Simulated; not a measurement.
# Na2H6Pt: a trial structure relaxed, part 2 of 4

Aim: relax Na2H6Pt from this start, MgV2O6 type (C2/m, No. 12), and see where it ends.

DFT PBE, scalar-relativistic, plane waves, PAW. Earlier steps stand in the parts before.

**3. Rough relaxation on the coarse mesh**

input.yaml, as its differences from that of step 2:

```diff
@@ -28 +28,6 @@
   eigenvalues: true
+relax:
+  adjacent_minimum: "off"
+  f_tol: 0.04
+  max_steps: 70
+  cell: { stress_tol: 0.4 }
```

On the command line:

```
dft run input.yaml --threads 1 --pin off --max-ram 2560MiB --backend cpu --events-out ev --progress --plain --runs-dir out
```

Standard output:

```text
Warning: RAYON_NUM_THREADS=1 ignored (pool sized by the plan → 1); use --threads N
Engine: dft, aarch64-unknown-linux-gnu
Pseudopotentials: kind: paw
Pseudopotential: Na, paw, valence charge 9, recommended cutoff 420 eV (normal), Na.paw
Pseudopotential: H, paw, valence charge 1, recommended cutoff 420 eV (normal), H.paw
Pseudopotential: Pt, paw, valence charge 18, recommended cutoff 420 eV (normal), Pt.paw
Functional definition: PBE
  parameter kappa = 0.804
  parameter beta = 0.06672455060314922
  exchange = pbe_x(kappa = kappa, mu = beta*pi^2/3)
  correlation = pbe_c(beta = beta)
Crystal: 9 atoms, lattice volume = 102.105 Å³
Basis set: ecut = 420 eV, 2007 PW (Γ), exchange–correlation on 72×72×96 points (8 copies of the dense FFT grid, shifted against one another)
Bands: 30, of which v1, the nominal top of the filled ones, is band 21 counted from 1 (20 counted from 0)
Symmetry: 4 space group operations
Space group: C2/m (ITA 12), of the structure as read, at distance tolerance 4.7e-5 Å
k-points: 47 of 144
Non-local potential: Na, projectors of the file, l = 0: 3, l = 1: 2, l = 2: 1
Non-local potential: H, projectors of the file, l = 0: 2, l = 1: 1
Non-local potential: Pt, projectors of the file, l = 0: 3, l = 1: 2, l = 2: 2, l = 3: 1
PAW form: soft (Blöchl's): semilocal exchange-correlation on the pseudo side does not see the compensation charge
PAW one-centre angular grid: Na, 110 points (default); XC on 64 Gauss nodes
PAW one-centre angular grid: H, 110 points (default); XC on 64 Gauss nodes
PAW one-centre angular grid: Pt, 590 points (default); XC on 64 Gauss nodes
Initial density: superposition of atomic densities (neutral atoms: chi_scale 0, normalization atom), corrected by the library's trained network
Initial wavefunctions: pseudopotential atomic-orbital guess
Functional: x = pbe(κ = 0.804, μ = 0.2195149727645171), c = pbe(β = 0.06672455060314922)
SCF iter   1: F=—  HF=-15583.877324 eV  |F-HF|=—  |Δ(HF+E_count)|=         —  Δρ=8.50e-3  dr2=9.15e-2  ethr=1.77e-3  ⟨swp⟩=5.4  Hψ=5672  notcnv=0  defer=67
preconditioner: auto → LDOS  [metal: Δε(μ)=0.012 eV  Ē_g=8.670 eV  σ=0.100 eV  W_gap=0.07  n_scr=24 (ndim 8)  ℏωp=15.6 eV  f_vac=0.033  D(μ)=3.69/eV (n_scr^D=24)  β→1.0]
SCF iter   2: F=—  HF=-15583.865486 eV  |F-HF|=—  |Δ(HF+E_count)|=   1.18e-2  Δρ=3.27e-3  dr2=1.41e-2  ethr=2.18e-4  ⟨swp⟩=2.7  Hψ=2310  notcnv=0  defer=129
SCF iter   3: F=—  HF=-15583.865120 eV  |F-HF|=—  |Δ(HF+E_count)|=   3.66e-4  Δρ=1.60e-3  dr2=2.35e-3  ethr=3.35e-5  ⟨swp⟩=2.0  Hψ=2214  notcnv=0  defer=129
SCF iter   4: F=—  HF=-15583.864717 eV  |F-HF|=—  |Δ(HF+E_count)|=   4.03e-4  Δρ=7.56e-4  dr2=5.04e-4  ethr=5.60e-6  ⟨swp⟩=2.3  Hψ=2088  notcnv=0  defer=129
SCF iter   5: F=—  HF=-15583.864763 eV  |F-HF|=—  |Δ(HF+E_count)|=   4.60e-5  Δρ=2.84e-4  dr2=4.89e-5  ethr=1.20e-6  ⟨swp⟩=2.1  Hψ=1577  notcnv=0  defer=129
SCF iter   6: F=—  HF=-15583.864768 eV  |F-HF|=—  |Δ(HF+E_count)|=   5.05e-6  Δρ=1.05e-4  dr2=5.74e-6  ethr=1.17e-7  ⟨swp⟩=2.0  Hψ=2056  notcnv=0  defer=129
SCF iter   7: F=—  HF=-15583.864770 eV  |F-HF|=—  |Δ(HF+E_count)|=   2.24e-6  Δρ=1.56e-5  dr2=2.09e-7  ethr=1.37e-8  ⟨swp⟩=2.1  Hψ=1912  notcnv=0  defer=129
SCF iter   8: F=-15583.864771 eV  HF=-15583.864771 eV  |F-HF|=6.69e-10  |Δ(HF+E_count)|=   8.94e-8  Δρ=5.19e-6  dr2=1.57e-8  ethr=2.38e-10  ⟨swp⟩=8.7  Hψ=6058  notcnv=0
SCF 1 converged in 8 iterations: F = -15583.864771 eV  dr2 = 1.57e-8
relax step   1: F+E_penalty+E_count = -15583.86477058 eV  Δ(F+E_penalty+E_count) = +0.000e0 eV  max|allowed force component| = 3.246e0 eV/Å  Δτ_max = 0.0000 Å  P = -1.401 GPa  Ω = 102.105 Å³  (8 SCF iters, dr2 threshold 1.00e-7 eV, accepted)
Crystal: 9 atoms, lattice volume = 98.808 Å³
Basis set: ecut = 420 eV, 1933 PW (Γ), exchange–correlation on 72×72×96 points (8 copies of the dense FFT grid, shifted against one another)
Initial density: handed on by an earlier stage of this run
Initial wavefunctions: those handed on with the density
iter 1 solved again at ethr=4.47e-4 eV; its pass at ethr=3.10e-3 eV (dr2=1.88e-1 eV) is discarded
SCF iter   1: F=—  HF=-15586.440843 eV  |F-HF|=—  |Δ(HF+E_count)|=         —  Δρ=1.46e-2  dr2=1.89e-1  ethr=4.47e-4  ⟨swp⟩=1.7  Hψ=7129  notcnv=0
preconditioner: auto → LDOS  [metal: Δε(μ)=0.018 eV  Ē_g=9.315 eV  σ=0.100 eV  W_gap=0.10  n_scr=24 (ndim 8)  ℏωp=15.8 eV  f_vac=0.027  D(μ)=3.94/eV (n_scr^D=28)  β→1.0]
SCF iter   2: F=—  HF=-15586.403328 eV  |F-HF|=—  |Δ(HF+E_count)|=   3.75e-2  Δρ=4.19e-3  dr2=1.12e-2  ethr=4.47e-4  ⟨swp⟩=2.0  Hψ=2226  notcnv=0
SCF iter   3: F=—  HF=-15586.402615 eV  |F-HF|=—  |Δ(HF+E_count)|=   7.13e-4  Δρ=1.86e-3  dr2=3.86e-3  ethr=2.67e-5  ⟨swp⟩=2.0  Hψ=2616  notcnv=0
SCF iter   4: F=—  HF=-15586.402328 eV  |F-HF|=—  |Δ(HF+E_count)|=   2.86e-4  Δρ=8.62e-4  dr2=7.29e-4  ethr=9.19e-6  ⟨swp⟩=1.0  Hψ=1368  notcnv=0
SCF iter   5: F=—  HF=-15586.402240 eV  |F-HF|=—  |Δ(HF+E_count)|=   8.85e-5  Δρ=4.12e-4  dr2=2.01e-4  ethr=1.74e-6  ⟨swp⟩=1.1  Hψ=1358  notcnv=0
SCF iter   6: F=—  HF=-15586.402237 eV  |F-HF|=—  |Δ(HF+E_count)|=   2.91e-6  Δρ=1.40e-4  dr2=1.62e-5  ethr=4.79e-7  ⟨swp⟩=1.0  Hψ=1353  notcnv=0
SCF iter   7: F=-15586.402238 eV  HF=-15586.402238 eV  |F-HF|=1.16e-8  |Δ(HF+E_count)|=   1.59e-6  Δρ=1.94e-5  dr2=2.82e-7  ethr=2.14e-9  ⟨swp⟩=5.4  Hψ=5543  notcnv=0
SCF 2 converged in 7 iterations: F = -15586.402238 eV  dr2 = 2.82e-7
relax step   2: F+E_penalty+E_count = -15586.40223847 eV  Δ(F+E_penalty+E_count) = -2.537e0 eV  max|allowed force component| = 1.993e0 eV/Å  Δτ_max = 0.1946 Å  P = -0.848 GPa  Ω = 98.808 Å³  energy of the carried Pulay correction = +2.499e-3 eV  (7 SCF iters, dr2 threshold 9.00e-7 eV, accepted)
Crystal: 9 atoms, lattice volume = 97.263 Å³
Basis set: ecut = 420 eV, 1907 PW (Γ), exchange–correlation on 72×72×96 points (8 copies of the dense FFT grid, shifted against one another)
iter 1 solved again at ethr=6.74e-4 eV; its pass at ethr=3.10e-3 eV (dr2=2.83e-1 eV) is discarded
SCF iter   1: F=—  HF=-15588.022904 eV  |F-HF|=—  |Δ(HF+E_count)|=         —  Δρ=1.64e-2  dr2=2.84e-1  ethr=6.74e-4  ⟨swp⟩=2.0  Hψ=7048  notcnv=0
preconditioner: auto → LDOS  [metal: Δε(μ)=0.017 eV  Ē_g=10.022 eV  σ=0.100 eV  W_gap=0.10  n_scr=24 (ndim 8)  ℏωp=16.0 eV  f_vac=0.054  D(μ)=2.81/eV (n_scr^D=20)  β→1.0]
SCF iter   2: F=—  HF=-15587.968401 eV  |F-HF|=—  |Δ(HF+E_count)|=   5.45e-2  Δρ=4.35e-3  dr2=1.15e-2  ethr=6.74e-4  ⟨swp⟩=2.0  Hψ=2212  notcnv=0
SCF iter   3: F=—  HF=-15587.965845 eV  |F-HF|=—  |Δ(HF+E_count)|=   2.56e-3  Δρ=1.10e-3  dr2=2.61e-3  ethr=2.73e-5  ⟨swp⟩=2.1  Hψ=2697  notcnv=0  defer=3
SCF iter   4: F=—  HF=-15587.965615 eV  |F-HF|=—  |Δ(HF+E_count)|=   2.30e-4  Δρ=4.31e-4  dr2=1.88e-4  ethr=6.22e-6  ⟨swp⟩=1.5  Hψ=1419  notcnv=0  defer=3
SCF iter   5: F=—  HF=-15587.965614 eV  |F-HF|=—  |Δ(HF+E_count)|=   1.78e-6  Δρ=1.40e-4  dr2=2.53e-5  ethr=4.48e-7  ⟨swp⟩=2.6  Hψ=2164  notcnv=0  defer=3
SCF iter   6: F=-15587.965610 eV  HF=-15587.965610 eV  |F-HF|=9.70e-10  |Δ(HF+E_count)|=   3.34e-6  Δρ=3.05e-5  dr2=6.94e-7  ethr=2.14e-9  ⟨swp⟩=7.1  Hψ=7080  notcnv=0
SCF 3 converged in 6 iterations: F = -15587.965610 eV  dr2 = 6.94e-7
relax step   3: F+E_penalty+E_count = -15587.96561035 eV  Δ(F+E_penalty+E_count) = -1.563e0 eV  max|allowed force component| = 1.134e0 eV/Å  Δτ_max = 0.1948 Å  P = +3.042 GPa  Ω = 97.263 Å³  energy of the carried Pulay correction = +3.698e-3 eV  (6 SCF iters, dr2 threshold 9.00e-7 eV, accepted)
[... from here on, the SCF cycles and remarks between the steps are left out ...]
relax step   4: F+E_penalty+E_count = -15589.05251833 eV  Δ(F+E_penalty+E_count) = -1.087e0 eV  max|allowed force component| = 8.574e-1 eV/Å  Δτ_max = 0.1949 Å  P = +3.891 GPa  Ω = 98.181 Å³  energy of the carried Pulay correction = +2.983e-3 eV  (7 SCF iters, dr2 threshold 9.00e-7 eV, accepted)
relax step   5: F+E_penalty+E_count = -15589.69388476 eV  Δ(F+E_penalty+E_count) = -6.414e-1 eV  max|allowed force component| = 6.453e-1 eV/Å  Δτ_max = 0.1948 Å  P = +2.573 GPa  Ω = 101.111 Å³  energy of the carried Pulay correction = +7.443e-4 eV  (8 SCF iters, dr2 threshold 9.00e-7 eV, accepted)
relax step   6: F+E_penalty+E_count = -15590.21180229 eV  Δ(F+E_penalty+E_count) = -5.179e-1 eV  max|allowed force component| = 4.530e-1 eV/Å  Δτ_max = 0.1949 Å  P = +1.246 GPa  Ω = 103.768 Å³  energy of the carried Pulay correction = -1.231e-3 eV  (10 SCF iters, dr2 threshold 9.00e-7 eV, accepted)
relax step   7: F+E_penalty+E_count = -15590.39674996 eV  Δ(F+E_penalty+E_count) = -1.849e-1 eV  max|allowed force component| = 4.434e-1 eV/Å  Δτ_max = 0.1468 Å  P = +0.709 GPa  Ω = 105.221 Å³  energy of the carried Pulay correction = -2.289e-3 eV  (9 SCF iters, dr2 threshold 9.00e-7 eV, accepted)
relax step   8: F+E_penalty+E_count = -15590.49996743 eV  Δ(F+E_penalty+E_count) = -1.032e-1 eV  max|allowed force component| = 3.132e-1 eV/Å  Δτ_max = 0.0955 Å  P = +0.024 GPa  Ω = 106.473 Å³  energy of the carried Pulay correction = -3.189e-3 eV  (8 SCF iters, dr2 threshold 9.00e-7 eV, accepted)
relax step   9: F+E_penalty+E_count = -15590.66930873 eV  Δ(F+E_penalty+E_count) = -1.693e-1 eV  max|allowed force component| = 1.437e-1 eV/Å  Δτ_max = 0.1567 Å  P = -0.213 GPa  Ω = 105.868 Å³  energy of the carried Pulay correction = -2.756e-3 eV  (7 SCF iters, dr2 threshold 9.00e-7 eV, accepted)
relax step  10: F+E_penalty+E_count = -15590.77750198 eV  Δ(F+E_penalty+E_count) = -1.082e-1 eV  max|allowed force component| = 2.024e-1 eV/Å  Δτ_max = 0.1951 Å  P = -0.606 GPa  Ω = 104.314 Å³  energy of the carried Pulay correction = -1.630e-3 eV  (7 SCF iters, dr2 threshold 9.00e-7 eV, accepted)
relax step  11: F+E_penalty+E_count = -15590.86242844 eV  Δ(F+E_penalty+E_count) = -8.493e-2 eV  max|allowed force component| = 7.870e-2 eV/Å  Δτ_max = 0.2000 Å  P = -0.030 GPa  Ω = 102.746 Å³  energy of the carried Pulay correction = -4.769e-4 eV  (6 SCF iters, dr2 threshold 9.00e-7 eV, accepted)
relax step  12: F+E_penalty+E_count = -15590.86983861 eV  Δ(F+E_penalty+E_count) = -7.410e-3 eV  max|allowed force component| = 1.789e-1 eV/Å  Δτ_max = 0.1502 Å  P = -0.054 GPa  Ω = 102.392 Å³  energy of the carried Pulay correction = -2.143e-4 eV  (8 SCF iters, dr2 threshold 3.87e-7 eV, accepted)
relax step  13: F+E_penalty+E_count = -15590.88073039 eV  Δ(F+E_penalty+E_count) = -1.089e-2 eV  max|allowed force component| = 1.644e-2 eV/Å  Δτ_max = 0.0349 Å  P = +0.181 GPa  Ω = 103.529 Å³  energy of the carried Pulay correction = -1.055e-3 eV  (5 SCF iters, dr2 threshold 9.00e-7 eV, accepted)
relax step  14: F+E_penalty+E_count = -15590.88079768 eV  Δ(F+E_penalty+E_count) = -6.729e-5 eV  max|allowed force component| = 1.734e-2 eV/Å  Δτ_max = 0.0193 Å  P = -0.033 GPa  Ω = 104.051 Å³  energy of the carried Pulay correction = -1.437e-3 eV  (6 SCF iters, dr2 threshold 4.50e-7 eV, accepted)
relax step  15: F+E_penalty+E_count = -15590.96097927 eV  Δ(F+E_penalty+E_count) = -8.018e-2 eV  max|allowed force component| = 1.335e-2 eV/Å  Δτ_max = 0.0000 Å  P = +0.940 GPa  Ω = 104.051 Å³  stress off target by 2.60e0 GPa  SCF on the basis re-selected at this cell (its energy is not comparable with the rows above)  (8 SCF iters)
relax step  16: F+E_penalty+E_count = -15591.01174556 eV  Δ(F+E_penalty+E_count) = -5.077e-2 eV  max|allowed force component| = 5.204e-2 eV/Å  Δτ_max = 0.0699 Å  P = +0.517 GPa  Ω = 106.342 Å³  energy of the carried Pulay correction = -1.763e-3 eV  (7 SCF iters, dr2 threshold 9.00e-7 eV, accepted)
relax step  17: F+E_penalty+E_count = -15591.04280614 eV  Δ(F+E_penalty+E_count) = -3.106e-2 eV  max|allowed force component| = 3.619e-2 eV/Å  Δτ_max = 0.1126 Å  P = +0.187 GPa  Ω = 108.075 Å³  energy of the carried Pulay correction = -3.223e-3 eV  (7 SCF iters, dr2 threshold 9.00e-7 eV, accepted)
relax step  18: F+E_penalty+E_count = -15591.05328018 eV  Δ(F+E_penalty+E_count) = -1.047e-2 eV  max|allowed force component| = 1.111e-2 eV/Å  Δτ_max = 0.0972 Å  P = -0.012 GPa  Ω = 108.508 Å³  energy of the carried Pulay correction = -3.588e-3 eV  (7 SCF iters, dr2 threshold 8.03e-7 eV, accepted)
relax step  19: F+E_penalty+E_count = -15591.05498723 eV  Δ(F+E_penalty+E_count) = -1.707e-3 eV  max|allowed force component| = 3.191e-2 eV/Å  Δτ_max = 0.0605 Å  P = -0.030 GPa  Ω = 108.318 Å³  energy of the carried Pulay correction = -3.398e-3 eV  (9 SCF iters, accepted)
relax step  20: F+E_penalty+E_count = -15591.05082077 eV  Δ(F+E_penalty+E_count) = +4.166e-3 eV  max|allowed force component| = 1.388e-1 eV/Å  Δτ_max = 0.0425 Å  P = -0.105 GPa  Ω = 107.896 Å³  energy of the carried Pulay correction = -3.003e-3 eV  (9 SCF iters, rejected (line search))
relax step  21: F+E_penalty+E_count = -15591.05595441 eV  Δ(F+E_penalty+E_count) = -9.672e-4 eV  max|allowed force component| = 1.169e-2 eV/Å  Δτ_max = 0.0107 Å  P = -0.039 GPa  Ω = 107.930 Å³  energy of the carried Pulay correction = -3.044e-3 eV  (8 SCF iters, accepted)
iter 1 solved again at ethr=1.41e-7 eV; its pass at ethr=3.10e-3 eV (dr2=5.92e-5 eV) is discarded
SCF iter   1: F=—  HF=-15591.057907 eV  |F-HF|=—  |Δ(HF+E_count)|=         —  Δρ=6.68e-4  dr2=3.07e-5  ethr=1.41e-7  ⟨swp⟩=3.1  Hψ=9391  notcnv=0
preconditioner: auto → LDOS  [metal: Δε(μ)=0.012 eV  Ē_g=9.928 eV  σ=0.100 eV  W_gap=0.07  n_scr=18 (ndim 8)  ℏωp=15.2 eV  f_vac=0.179  D(μ)=3.23/eV (n_scr^D=18)  β→1.0]
SCF iter   2: F=—  HF=-15591.066923 eV  |F-HF|=—  |Δ(HF+E_count)|=   9.02e-3  Δρ=6.11e-5  dr2=4.49e-6  ethr=7.31e-8  ⟨swp⟩=2.7  Hψ=2436  notcnv=0
SCF iter   3: F=—  HF=-15591.066972 eV  |F-HF|=—  |Δ(HF+E_count)|=   4.97e-5  Δρ=3.02e-5  dr2=7.97e-7  ethr=1.07e-8  ⟨swp⟩=2.0  Hψ=2216  notcnv=0
SCF iter   4: F=—  HF=-15591.066973 eV  |F-HF|=—  |Δ(HF+E_count)|=   3.51e-7  Δρ=8.86e-6  dr2=1.30e-7  ethr=1.90e-9  ⟨swp⟩=2.0  Hψ=2213  notcnv=0
SCF iter   5: F=—  HF=-15591.066973 eV  |F-HF|=—  |Δ(HF+E_count)|=   7.66e-9  Δρ=5.69e-6  dr2=3.78e-8  ethr=3.09e-10  ⟨swp⟩=2.2  Hψ=1852  notcnv=0
SCF iter   6: F=—  HF=-15591.066973 eV  |F-HF|=—  |Δ(HF+E_count)|=   4.91e-8  Δρ=2.60e-6  dr2=9.31e-9  ethr=9.00e-11  ⟨swp⟩=2.0  Hψ=1954  notcnv=0
SCF iter   7: F=-15591.066973 eV  HF=-15591.066973 eV  |F-HF|=1.84e-10  |Δ(HF+E_count)|=   2.73e-9  Δρ=1.08e-6  dr2=1.53e-9  ethr=1.37e-11  ⟨swp⟩=4.4  Hψ=4104  notcnv=0
SCF 22 converged in 7 iterations: F = -15591.066973 eV  dr2 = 1.53e-9
relax step  22: F+E_penalty+E_count = -15591.06697258 eV  Δ(F+E_penalty+E_count) = -1.102e-2 eV  max|allowed force component| = 1.310e-2 eV/Å  Δτ_max = 0.0000 Å  P = +0.045 GPa  Ω = 107.930 Å³  stress off target by 2.20e-1 GPa  SCF on the basis re-selected at this cell (its energy is not comparable with the rows above)  (7 SCF iters)
basis re-selected at this cell: Δ(F+E_penalty+E_count) = -1.102e-2 eV, ΔP = +0.084 GPa vs the last step (what re-selecting the basis moved, of the pressure what is left beyond the Pulay correction that the steps carried, after the strain that the cell walked since its last selection, with what the two solves' SCF thresholds leave and, on support functions, any second-order correction that the steps lacked; it is no measure of the basis error at this ecutwfc). This SCF's stress stands 2.20e-1 GPa from its target on what of the cell is left free (relax.cell.stress_tol is 4.00e-1 GPa) and its largest allowed force component is 1.31e-2 eV/Å (relax.f_tol is 4.00e-2 eV/Å): within both
SCF converged after 7 iterations
Free energy (F): -15591.066973 eV
Harris-Foulkes:  -15591.066973 eV  (|F-HF|=1.84e-10)
Internal energy: -15591.050802 eV  (E = F + TS)
E sigma→0 (E₀):  -15591.058887 eV
Entropy (-TS):   -0.016171 eV (-1.797 meV/atom)
Fermi energy:    4.554915 eV
--- Per-component energies (eV) ---
  E_band       = -920.362525
  E_kinetic    = 957.721211
  E_local      = -7013.027398  (includes V_loc(G=0)·N_el)
  E_nonlocal   = 435.972534
  E_hartree    = 2771.253039
  E_xc         = -393.666545
  E_vxc        = -472.699950  (∫ρ·V_xc dr)
  E_paw        = -9982.386761  (= ΣΔE_a)
  E_vpaw       = -370.829376  (= ΣTr[D̂ρ^β])
  E_aug_tail   = -0.006493  (compensation charges beyond the density's cutoff)
  E_ewald      = -2366.910389
  E_smearing   = -0.016171  (= −TS)
  E_closure    = 0.000000  (closes the sum)
  Σ components = -15591.066973   (vs F -15591.066973, Δ=0.00e0)
--- Forces (eV/Å), atoms counted from 1 ---
  atom   1  Na     0.00265654     0.00000000    -0.00730712
  atom   2  Na    -0.00265654    -0.00000000     0.00730712
  atom   3  H     -0.00400125     0.00000000    -0.00679517
  atom   4  H      0.00400125    -0.00000000     0.00679517
  atom   5  H      0.00387192    -0.00000000     0.00295903
  atom   6  H     -0.00387192     0.00000000    -0.00295903
  atom   7  H     -0.01309829     0.00000000    -0.00103124
  atom   8  H      0.01309829    -0.00000000     0.00103124
  atom   9  Pt    -0.00000000    -0.00000000     0.00000000
  max |Σ_I F_I| component: 8.67e-19 eV/Å
--- Stress (GPa, compression-positive) ---
       -0.002412      -0.000000       0.151528
       -0.000000       0.020043      -0.000000
        0.151528      -0.000000       0.116818
  P = ⅓ Tr σ = 0.0448 GPa (0.448 kbar)
--- Band table (eV; the first three rows and the last of 47) ---
  k-point 0: bands = ["-94.6945", "-49.0117", "-48.9413", "-48.7568", "-48.1757", "-48.1751", "-20.0921", "-20.0793", "-20.0747", "-20.0736", "-20.0712", "-20.0673", "-5.3254", "-2.8979", "-2.0330", "-0.1153", "0.1047", "0.7488", "1.2328", "1.3332", "1.6932", "6.8379", "7.7536", "8.6903", "9.3068", "10.4292", "10.6893", "10.7898", "12.0572", "13.4109"]
  k-point 1: bands = ["-94.6945", "-49.0117", "-48.9413", "-48.7568", "-48.1757", "-48.1751", "-20.0903", "-20.0801", "-20.0746", "-20.0737", "-20.0711", "-20.0684", "-5.3191", "-2.8351", "-2.1974", "0.0242", "0.1149", "0.7478", "1.2366", "1.3332", "1.6932", "6.4681", "7.8846", "9.1384", "9.4192", "9.7890", "10.5681", "11.0351", "12.5904", "13.3985"]
  k-point 2: bands = ["-94.6945", "-49.0117", "-48.9413", "-48.7568", "-48.1756", "-48.1752", "-20.0878", "-20.0816", "-20.0745", "-20.0738", "-20.0705", "-20.0700", "-5.3129", "-2.7302", "-2.3918", "0.0897", "0.1885", "0.7467", "1.2412", "1.3332", "1.6931", "6.1985", "7.9860", "9.2843", "9.3581", "9.9315", "10.4666", "11.2917", "12.0597", "13.9046"]
  k-point 46: bands = ["-94.6945", "-49.0116", "-48.9413", "-48.7573", "-48.1754", "-48.1752", "-20.0874", "-20.0830", "-20.0745", "-20.0739", "-20.0732", "-20.0708", "-4.9673", "-2.7319", "-2.1367", "-0.5329", "0.2238", "0.5181", "0.9013", "1.3637", "1.6957", "6.9654", "6.9774", "7.4597", "8.5988", "10.3840", "10.7634", "13.3596", "13.5786", "15.1386"]
--- Relaxed structure (20 steps of the walk, 19 accepted, 2 SCFs on fresh bases) ---
  F+E_penalty+E_count = -15591.06697258 eV   max|allowed force component| = 1.310e-2 eV/Å   (the final SCF, on the basis selected at the relaxed cell)
  cell:  # Å, volume = 107.9303 Å³
    - [4.53804690802101, -1.503315727708763, 0.869510113728177]
    - [4.53804690802101, 1.5033157277087634, 0.8695101137281772]
    - [-1.2702912071750236, 3.1194618777817047e-16, 7.666932296037418]
  atoms:
    - { symbol: Na, position: [0.7260067363578095, 0.7260067363578094, 0.23282348642498565] }
    - { symbol: Na, position: [0.27399326364219023, 0.27399326364219034, 0.7671765135750142] }
    - { symbol: H, position: [1.0359163770941073, 1.035916377094107, 0.20852450412508458] }
    - { symbol: H, position: [-0.03591637709410757, -0.03591637709410751, 0.7914754958749155] }
    - { symbol: H, position: [0.7507177874894373, 0.7507177874894372, 0.5087038959009387] }
    - { symbol: H, position: [0.24928221251056226, 0.24928221251056232, 0.4912961040990614] }
    - { symbol: H, position: [0.6043253495226354, 0.6043253495226352, -0.04146223200080135] }
    - { symbol: H, position: [0.39567465047736483, 0.39567465047736494, 1.0414622320008011] }
    - { symbol: Pt, position: [-1.3786842973296269e-18, -1.3786842973296265e-18, -5.386530903894065e-19] }
```

Wall time 3.1 min (1 thread of Arm Neoverse V1, shared host); peak memory 0.45 GiB.

Relaxation path:

```
step  E - E(step 1) (eV/cell)  largest force component (eV/Å)  pressure (GPa)  volume (Å³)
   1                   0.0000                          3.2465           -1.40       102.10
   2                  -2.5375                          1.9927           -0.85        98.81
   3                  -4.1008                          1.1343            3.04        97.26
   4                  -5.1877                          0.8574            3.89        98.18
   5                  -5.8291                          0.6453            2.57       101.11
   6                  -6.3470                          0.4530            1.25       103.77
   7                  -6.5320                          0.4434            0.71       105.22
   8                  -6.6352                          0.3132            0.02       106.47
   9                  -6.8045                          0.1437           -0.21       105.87
  10                  -6.9127                          0.2024           -0.61       104.31
  11                  -6.9977                          0.0787           -0.03       102.75
  12                  -7.0051                          0.1789           -0.05       102.39
  13                  -7.0160                          0.0164            0.18       103.53
  14                  -7.0160                          0.0173           -0.03       104.05
  15                  -7.0962                          0.0134            0.94       104.05
  16                  -7.1470                          0.0520            0.52       106.34
  17                  -7.1780                          0.0362            0.19       108.07
  18                  -7.1885                          0.0111           -0.01       108.51
  19                  -7.1902                          0.0319           -0.03       108.32
  20                  -7.1861                          0.1388           -0.10       107.90
  21                  -7.1912                          0.0117           -0.04       107.93
  22                  -7.2022                          0.0131            0.04       107.93
```

Step 1 is the start. Steps 15, 22 each repeat the geometry before them on a plane-wave basis chosen anew, so the energy can jump there without any move. Step 20 was tried and not accepted.

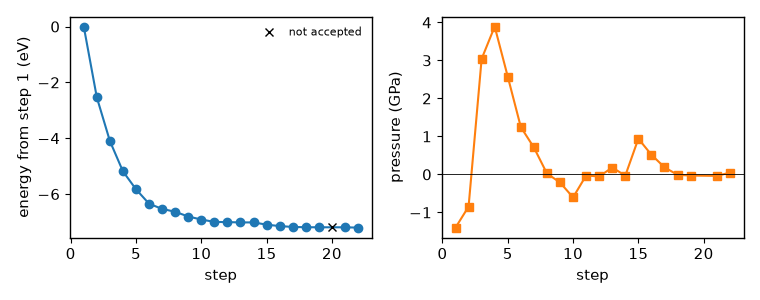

Energy and pressure along the relaxation.

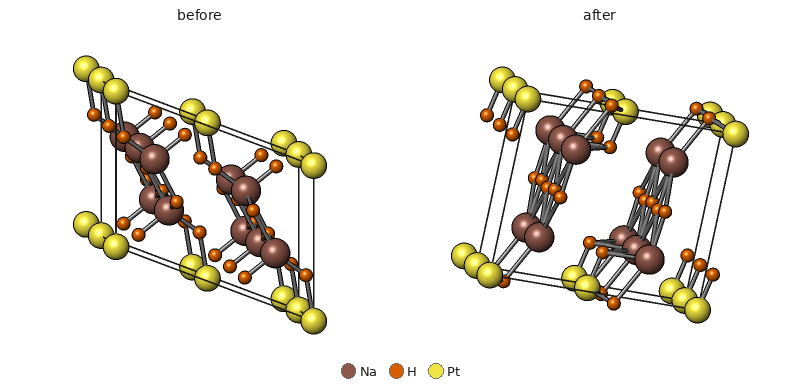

Before and after, at one scale.

Lengths and angles in the start's conventional setting:

|  | before | after | change |
| --- | --- | --- | --- |
| a (Å) | 9.295 | 9.241 | -0.6 % |
| b (Å) | 3.508 | 3.007 | -14.3 % |
| c (Å) | 6.743 | 7.771 | +15.3 % |
| β (°) | 111.77 | 88.56 | -20.8 % |
| volume (Å³/atom) | 11.34 | 11.99 | +5.7 % |
| shortest distance (Å) | 1.668 | 1.509 | -9.5 % |
| space group (0.01 Å) | C2/m | C2/m | same |

Forces and stress were held to the start's 4 operations: a distortion of lower symmetry was not tested.

(Part 2 of 4 ends here.)
